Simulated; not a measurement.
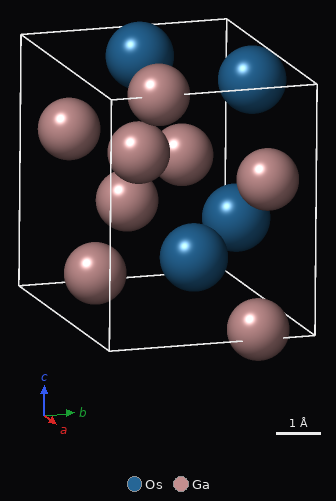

Starting frame of a dynamics run of an amorphous cell of composition Ga2Os (12 atoms in the cell). Style: spheres-only. Shown: the simulation cell, slightly off an axis.

Level of theory: DFT, PAW plane waves, PBE.

The input:
```yaml
crystal:
  lattice:
    - [6.158497, -0.137873, -0.010895]
    - [0.790189, 4.709702, -0.33286]
    - [0.169222, 0.564191, 5.943554]
  atoms:
    - { symbol: Os, position: [0.183349, 0.973312, 0.258471] }
    - { symbol: Os, position: [0.576371, 0.59547, 0.225751] }
    - { symbol: Os, position: [0.447088, 0.928795, 0.878771] }
    - { symbol: Os, position: [0.277253, 0.45622, 0.958615] }
    - { symbol: Ga, position: [0.653976, 0.081325, 0.214687] }
    - { symbol: Ga, position: [0.913292, 0.802516, 0.610983] }
    - { symbol: Ga, position: [0.334437, 0.640451, 0.568464] }
    - { symbol: Ga, position: [0.918726, 0.266119, 0.982326] }
    - { symbol: Ga, position: [0.131275, 0.179706, 0.647017] }
    - { symbol: Ga, position: [0.072856, 0.490632, 0.328824] }
    - { symbol: Ga, position: [0.642184, 0.29366, 0.678878] }
    - { symbol: Ga, position: [0.914598, 0.761226, 0.016711] }
kpoints:
  mp_grid: { grid: [3, 3, 3] }
magnetization:
  spin_polarized: false
scf:
  occupations: { method: fermi_dirac, width: 0.05 }
hamiltonian:
  pseudopotentials: { kind: paw }
  xc: pbe
basis:
  ecutwfc: 420
md:
  timestep: 0.5
  n_steps: 40
  ensemble: nve
  temperature: 2000.0
  initial_velocities: maxwell_boltzmann
  seed: 568198
```

Launched with:
```bash
dft run input.yaml --threads 2 --pin off --max-ram 2560MiB --backend cpu --events-out ev --progress --plain --runs-dir out
```

**What does the trajectory do?**

The mean temperature in the second half is 2173 K (standard deviation 14 K). The potential energy in the second half lies on average 20.5 meV per atom below the first frame. In the second half of the run the atoms are, in the root-mean-square, this far from where they began (common drift taken out): Ga 0.13 Å, Os 0.07 Å. The run lasts only 20 fs, too short to tell vibration from diffusion.

Along the run (each row but the first and the last is the mean over the interval that it begins):

```csv
time (fs),potential energy (meV/atom),T (K)
0.0,0.0,2000
3.0,-10.2,2086
6.0,-14.9,2126
9.0,-17.9,2151
12.0,-19.6,2166
15.0,-21.0,2178
18.0,-22.0,2186
```

The paths of the atoms, magnified 3 times:

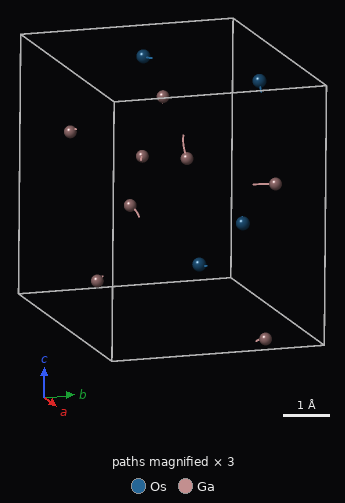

Limits of the set-up: the k-point mesh is coarse for a cell with partly filled bands; the periodic images lie only 4.8 Å apart, so the values are limited by the cell's size.

The run took 4.6 min on 2 threads of Intel(R) Xeon(R) Platinum 8375C CPU @ 2.90GHz (Ice Lake), on a shared host, peak memory 0.78 GiB.
